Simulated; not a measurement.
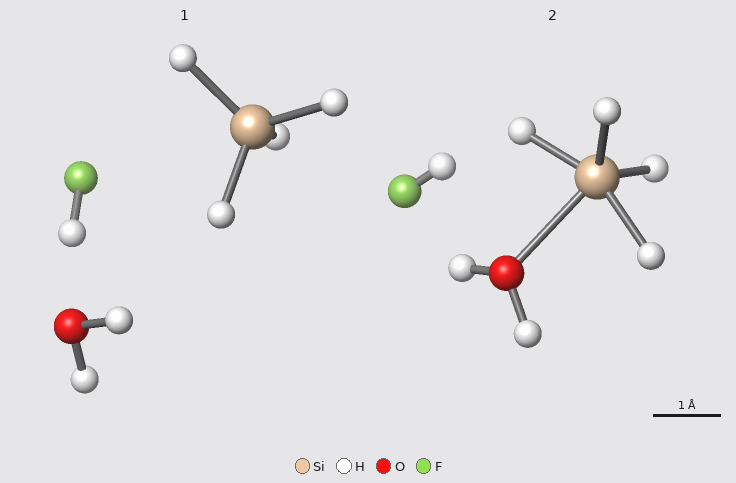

Two geometries of SiH₇OF (started from a transition state, displaced along its imaginary mode), drawn at one scale. One is the start of a relaxation, the other its converged end. A ball-and-stick model, seen from a free direction.

Theory: RKS PBE0-D4/def2-TZVP. Settings: force threshold 0.005 eV/Å; at most 200 steps.

**Which geometry has the lower energy?**

Structure 1 is the relaxed one. The energy falls by 427.8 kJ/mol in 37 accepted moves (43 points after the start). Largest force component: 25 eV/Å at the start, 0.0027 eV/Å at the end. The line search rejected the trial steps at points 4, 13, 18, 22, 26, 29 of the run, counted from 0. The largest move after the best rigid fit is that of an H atom, 1.70 Å. Largest moves by element: H 1.70 Å, O 1.33 Å, Si 0.83 Å, F 0.70 Å. Some distances before and after: O–Si 1.980 → 4.037 Å, F–H 0.712 → 0.947 Å, H–O 0.850 → 0.961 Å, H–Si 1.576 → 1.490 Å. Bonds break: O–Si (1.98 → 4.04 Å). Bond angles that change, for instance: H–Si–H 157.7° → 109.8°, H–Si–H 95.1° → 111.9°, H–Si–H 93.2° → 109.4°. The run took of the order of 3 core-minutes on a shared host.
